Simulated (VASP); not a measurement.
AlSi2P: potential calculation (part 1 of 3)

The run: potential calculation of AlSi2P (interface cell, 32 atoms in the cell). Method and program: Kohn-Sham DFT of a periodic cell, PBE, VASP PAW PBE potentials, recommended, no spin polarisation (VASP 6.6.1).

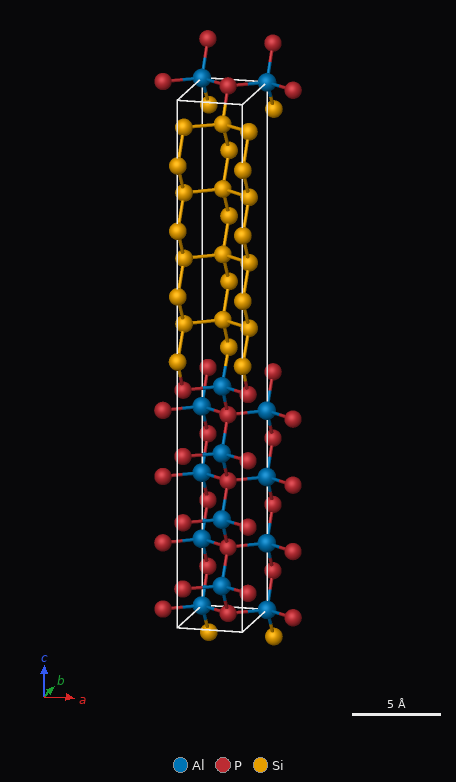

The input geometry (ball-and-stick view of the cell of the calculation, seen slightly off an axis; bonded neighbours outside the cell are drawn too). An atom can appear more than once, as a periodic image.

Key numbers

| quantity | value |
| --- | --- |
| outcome | converged |
| electrons treated | 128 |
| free energy | −169.0901 eV |
| gap on the k-point mesh | 0.72 eV |
| largest force (length of the vector) | 0.017 eV/Å |
| hardware | 8 threads of Intel Xeon (Sapphire Rapids), 360 GiB of memory available, shared host |
| wall time | 7.1 min (CPU time 57 min) |
| peak memory | 0.94 GiB |

INCAR
```
SYSTEM = AlSi2P
ALGO = Fast ; EDIFF = 1E-6
ENCUT = 520 ; GGA = PE
ISIF = 2 ; ISMEAR = 0
KPAR = 8 ; LASPH = .True.
LCHARG = .True. ; LREAL = .False.
LVHAR = .True. ; LWAVE = .False.
NELM = 60 ; PREC = Accurate
SIGMA = 0.05
```

KPOINTS
```
k-points
0
Gamma
  6 4 1
  0 0 0
```

POSCAR
```
AlSi2P                                  
1.0
    3.8596256218      0.0000000000      0.0000000000
    0.0000000000      5.4583349000      0.0000000000
    0.0000000000      0.0000000000     31.1706003388
  Al              P               Si            
     8     8    16
Direct
     0.0000000000000000    0.9892324408098004    0.9996883250715433
     0.5000000000000000    0.4774783775782239    0.0627849196670796
     0.0000000000000000    0.9798815298464654    0.1265570477521239
     0.5000000000000000    0.4809331007783924    0.1886470368210730
     0.0000000000000000    0.9809273552252374    0.2519948358105501
     0.5000000000000000    0.4798414997223900    0.3140717624551925
     0.0000000000000000    0.9773652306854428    0.3778046809005424
     0.5000000000000000    0.4890727833388420    0.4408047842887702
     0.0000000000000000    0.2261563694323830    0.0638349725360272
     0.5000000000000000    0.7315343303631562    0.9999703329648566
     0.0000000000000000    0.2287982732705890    0.1892249903337256
     0.5000000000000000    0.7277111358921096    0.1255984061031482
     0.0000000000000000    0.2277202826125821    0.3150390303750951
     0.5000000000000000    0.7287937883119062    0.2514207652727275
     0.0000000000000000    0.2316298295861469    0.4405161962310714
     0.5000000000000000    0.7262490822272077    0.3767419580970895
     0.0000000000000000    0.0120331743985611    0.5034837787111034
     0.5000000000000000    0.5224246392345296    0.5657032415815759
     0.0000000000000000    0.2728900099111465    0.5643984064113595
     0.5000000000000000    0.7637805271860802    0.5031112223559291
     0.0000000000000000    0.0214197424311773    0.6265101023765531
     0.5000000000000000    0.5223087616678824    0.6895653418340405
     0.0000000000000000    0.2720129631219942    0.6885947295862704
     0.5000000000000000    0.7715010432512324    0.6275651230070090
     0.0000000000000000    0.0222996680849360    0.7507089964091622
     0.5000000000000000    0.5213931589720301    0.8137579283436941
     0.0000000000000000    0.2715168632196596    0.8127059447246199
     0.5000000000000000    0.7719872952459396    0.7516681136296598
     0.0000000000000000    0.0224962330966907    0.8746130838988028
     0.5000000000000000    0.5121145534644771    0.9369075636856178
     0.0000000000000000    0.2636443816305389    0.9372760647076549
     0.5000000000000000    0.7728515754022495    0.8759113660563296
```

Run as:
```bash
cat potpaw_PBE.64/Al/POTCAR potpaw_PBE.64/P/POTCAR potpaw_PBE.64/Si/POTCAR > POTCAR
mpirun -np 8 vasp_std > vasp.out
```

OSZICAR
```
N       E                     dE             d eps       ncg     rms          rms(c)
DAV:   1     0.387354430891E+03    0.38735E+03   -0.48645E+04  1944   0.130E+03
DAV:   2    -0.131892337367E+03   -0.51925E+03   -0.49503E+03  2380   0.189E+02
DAV:   3    -0.172063812635E+03   -0.40171E+02   -0.39696E+02  2376   0.497E+01
DAV:   4    -0.173077135494E+03   -0.10133E+01   -0.10089E+01  2368   0.942E+00
DAV:   5    -0.173110670093E+03   -0.33535E-01   -0.33492E-01  2432   0.168E+00    0.185E+01
RMM:   6    -0.169793015212E+03    0.33177E+01   -0.47939E+00  1981   0.428E+00    0.113E+01
RMM:   7    -0.169196139259E+03    0.59688E+00   -0.70357E+00  2095   0.538E+00    0.269E+00
RMM:   8    -0.169082464827E+03    0.11367E+00   -0.10335E+00  2163   0.243E+00    0.727E-01
RMM:   9    -0.169090102637E+03   -0.76378E-02   -0.99224E-02  2394   0.832E-01    0.478E-01
RMM:  10    -0.169090830391E+03   -0.72775E-03   -0.19984E-02  2371   0.397E-01    0.218E-01
RMM:  11    -0.169090267393E+03    0.56300E-03   -0.15447E-02  2296   0.288E-01    0.148E-01
RMM:  12    -0.169090134907E+03    0.13249E-03   -0.13237E-03  2374   0.124E-01    0.112E-01
RMM:  13    -0.169090199946E+03   -0.65039E-04   -0.35934E-04  2492   0.577E-02    0.844E-02
RMM:  14    -0.169090102783E+03    0.97163E-04   -0.38011E-04  2314   0.445E-02    0.418E-02
RMM:  15    -0.169090115062E+03   -0.12278E-04   -0.19723E-04  2331   0.309E-02    0.212E-02
RMM:  16    -0.169090116179E+03   -0.11178E-05   -0.22301E-05  2410   0.136E-02    0.237E-02
RMM:  17    -0.169090114323E+03    0.18561E-05   -0.48291E-06  1926   0.634E-03    0.226E-02
RMM:  18    -0.169090108226E+03    0.60976E-05   -0.10648E-05  2159   0.675E-03    0.139E-02
RMM:  19    -0.169090109167E+03   -0.94154E-06   -0.45063E-05  2791   0.117E-02    0.395E-02
RMM:  20    -0.169090106888E+03    0.22795E-05   -0.83518E-06  2102   0.625E-03    0.163E-02
RMM:  21    -0.169090107057E+03   -0.16883E-06   -0.57815E-06  2016   0.455E-03
   1 F= -.16909011E+03 E0= -.16909011E+03  d E =-.288144E-12
```

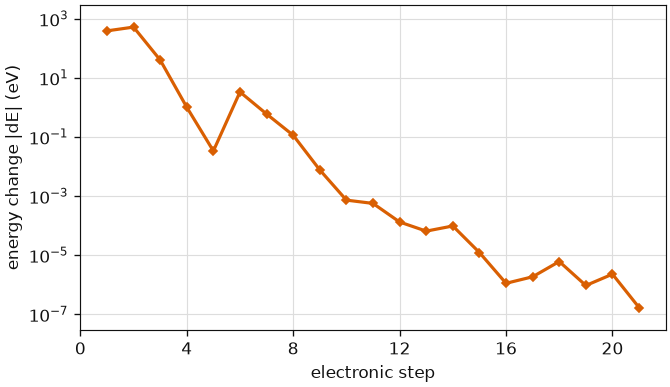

Convergence of the self-consistent field: energy change |dE| against the electronic step. It takes 21 electronic steps. The density is held fixed in the first few steps, and dE rises again when its update begins.

Parts of OUTCAR
```
SYSTEM = AlSi2P
   EDIFF = 1E-6
   ENCUT = 520
   GGA = PE
   ISIF = 2
   ISMEAR = 0
   LASPH = .True.
   LREAL = .False.
   NELM = 60
   PREC = Accurate

 ion  position               nearest neighbor table
   1  0.000  0.989  1.000-   9 2.38  10 2.39  10 2.39  31 2.46
   2  0.500  0.477  0.063-   9 2.37   9 2.37  12 2.39  10 2.40
   3  0.000  0.980  0.127-  12 2.37  12 2.37   9 2.37  11 2.38
   4  0.500  0.481  0.189-  11 2.37  11 2.37  14 2.38  12 2.38
   5  0.000  0.981  0.252-  14 2.37  14 2.37  11 2.38  13 2.38
   6  0.500  0.480  0.314-  13 2.37  13 2.37  16 2.37  14 2.38
   7  0.000  0.977  0.378-  16 2.37  16 2.37  13 2.39  15 2.40
   8  0.500  0.489  0.441-  16 2.38  15 2.39  15 2.39  20 2.45
   9  0.000  0.226  0.064-   2 2.37   2 2.37   3 2.37   1 2.38
  10  0.500  0.732  1.000-  30 2.30   1 2.39   1 2.39   2 2.40
  11  0.000  0.229  0.189-   4 2.37   4 2.37   5 2.38   3 2.38
  12  0.500  0.728  0.126-   3 2.37   3 2.37   4 2.38   2 2.39
  13  0.000  0.228  0.315-   6 2.37   6 2.37   5 2.38   7 2.39
  14  0.500  0.729  0.251-   5 2.37   5 2.37   4 2.38   6 2.38
  15  0.000  0.232  0.441-  17 2.30   8 2.39   8 2.39   7 2.40
  16  0.500  0.726  0.377-   7 2.37   7 2.37   6 2.37   8 2.38
  17  0.000  0.012  0.503-  15 2.30  20 2.36  20 2.36  19 2.37
  18  0.500  0.522  0.566-  20 2.35  24 2.36  19 2.36  19 2.36
  19  0.000  0.273  0.564-  18 2.36  18 2.36  21 2.37  17 2.37
  20  0.500  0.764  0.503-  18 2.35  17 2.36  17 2.36   8 2.45
  21  0.000  0.021  0.627-  24 2.36  24 2.36  23 2.37  19 2.37
  22  0.500  0.522  0.690-  24 2.36  23 2.36  23 2.36  28 2.37
  23  0.000  0.272  0.689-  22 2.36  22 2.36  25 2.37  21 2.37
  24  0.500  0.772  0.628-  18 2.36  22 2.36  21 2.36  21 2.36
  25  0.000  0.022  0.751-  27 2.36  28 2.36  28 2.36  23 2.37
  26  0.500  0.521  0.814-  27 2.36  27 2.36  28 2.37  32 2.37
  27  0.000  0.272  0.813-  29 2.36  25 2.36  26 2.36  26 2.36
  28  0.500  0.772  0.752-  25 2.36  25 2.36  22 2.37  26 2.37
  29  0.000  0.022  0.875-  31 2.36  27 2.36  32 2.36  32 2.36
  30  0.500  0.512  0.937-  10 2.30  31 2.36  31 2.36  32 2.37
  31  0.000  0.264  0.937-  29 2.36  30 2.36  30 2.36   1 2.46
  32  0.500  0.773  0.876-  29 2.36  29 2.36  26 2.37  30 2.37

  LATTYP: Found a simple orthorhombic cell.
 ALAT       =     3.8596256218
 B/A-ratio  =     1.4142135624
 C/A-ratio  =     8.0760683530

  Lattice vectors:

 A1 = (   3.8596256218,   0.0000000000,   0.0000000000)
 A2 = (   0.0000000000,   5.4583349000,   0.0000000000)
 A3 = (   0.0000000000,   0.0000000000,  31.1706003388)

Analysis of symmetry for initial positions (statically):
=====================================================================
 Subroutine PRICEL returns:
 Original cell was already a primitive cell.

 Routine SETGRP: Setting up the symmetry group for a
 simple orthorhombic supercell.

 Subroutine GETGRP returns: Found  2 space group operations
 (whereof  2 operations were pure point group operations)
 out of a pool of  8 trial point group operations.

The static configuration has the point symmetry C_1h.

Analysis of symmetry for dynamics (positions and initial velocities):
=====================================================================
 Subroutine PRICEL returns:
 Original cell was already a primitive cell.

 Routine SETGRP: Setting up the symmetry group for a
 simple orthorhombic supercell.

 Subroutine GETGRP returns: Found  2 space group operations
 (whereof  2 operations were pure point group operations)
 out of a pool of  8 trial point group operations.

The dynamic configuration has the point symmetry C_1h.

 Subroutine INISYM returns: Found  2 space group operations
 (whereof  2 operations are pure point group operations),
 and found     1 'primitive' translations

----------------------------------------------------------------------------------------

                                     Primitive cell

  volume of cell :     656.6751

  direct lattice vectors                    reciprocal lattice vectors
     3.859625622  0.000000000  0.000000000     0.259092487  0.000000000  0.000000000
     0.000000000  5.458334900  0.000000000     0.000000000  0.183206054  0.000000000
     0.000000000  0.000000000 31.170600339     0.000000000  0.000000000  0.032081512

  length of vectors
     3.859625622  5.458334900 31.170600339     0.259092487  0.183206054  0.032081512

  position of ions in fractional coordinates (direct lattice)
     0.000000000  0.989232441  0.999688325
     0.500000000  0.477478378  0.062784920
     0.000000000  0.979881530  0.126557048
     0.500000000  0.480933101  0.188647037
     0.000000000  0.980927355  0.251994836
     0.500000000  0.479841500  0.314071762
     0.000000000  0.977365231  0.377804681
     0.500000000  0.489072783  0.440804784
     0.000000000  0.226156369  0.063834973
     0.500000000  0.731534330  0.999970333
     0.000000000  0.228798273  0.189224990
     0.500000000  0.727711136  0.125598406
     0.000000000  0.227720283  0.315039030
     0.500000000  0.728793788  0.251420765
     0.000000000  0.231629830  0.440516196
     0.500000000  0.726249082  0.376741958
     0.000000000  0.012033174  0.503483779
     0.500000000  0.522424639  0.565703242
     0.000000000  0.272890010  0.564398406
     0.500000000  0.763780527  0.503111222
     0.000000000  0.021419742  0.626510102
     0.500000000  0.522308762  0.689565342
     0.000000000  0.272012963  0.688594730
     0.500000000  0.771501043  0.627565123
     0.000000000  0.022299668  0.750708996
     0.500000000  0.521393159  0.813757928
     0.000000000  0.271516863  0.812705945
     0.500000000  0.771987295  0.751668114
     0.000000000  0.022496233  0.874613084
     0.500000000  0.512114553  0.936907564
     0.000000000  0.263644382  0.937276065
     0.500000000  0.772851575  0.875911366

  ion indices of the primitive-cell ions
   primitive index   ion index
                 1           1
                 2           2
                 3           3
                 4           4
                 5           5
                 6           6
                 7           7
                 8           8
                 9           9
                10          10
                11          11
                12          12
                13          13
                14          14
                15          15
                16          16
                17          17
                18          18
                19          19
                20          20
                21          21
                22          22
                23          23
                24          24
                25          25
                26          26
                27          27
                28          28
                29          29
                30          30
                31          31
                32          32

----------------------------------------------------------------------------------------

 KPOINTS: k-points

Automatic generation of k-mesh.
 Grid dimensions read from file:
 generate k-points for:    6    4    1

 Generating k-lattice:

  Cartesian coordinates                     Fractional coordinates (reciprocal lattice)
     0.043182081  0.000000000  0.000000000     0.166666667  0.000000000  0.000000000
     0.000000000  0.045801514  0.000000000     0.000000000  0.250000000  0.000000000
     0.000000000  0.000000000  0.032081512     0.000000000  0.000000000  1.000000000

  Length of vectors
     0.043182081  0.045801514  0.032081512

  Shift w.r.t. Gamma in fractional coordinates (k-lattice)
     0.000000000  0.000000000  0.000000000

 Subroutine IBZKPT returns following result:
 ===========================================

 Found     12 irreducible k-points:

 Following reciprocal coordinates:
            Coordinates               Weight
  0.000000  0.000000  0.000000      1.000000
  0.166667  0.000000  0.000000      2.000000
  0.333333  0.000000  0.000000      2.000000
  0.500000  0.000000  0.000000      1.000000
  0.000000  0.250000  0.000000      2.000000
  0.166667  0.250000  0.000000      4.000000
  0.333333  0.250000  0.000000      4.000000
  0.500000  0.250000  0.000000      2.000000
  0.000000  0.500000  0.000000      1.000000
  0.166667  0.500000  0.000000      2.000000
  0.333333  0.500000  0.000000      2.000000
  0.500000  0.500000  0.000000      1.000000
```
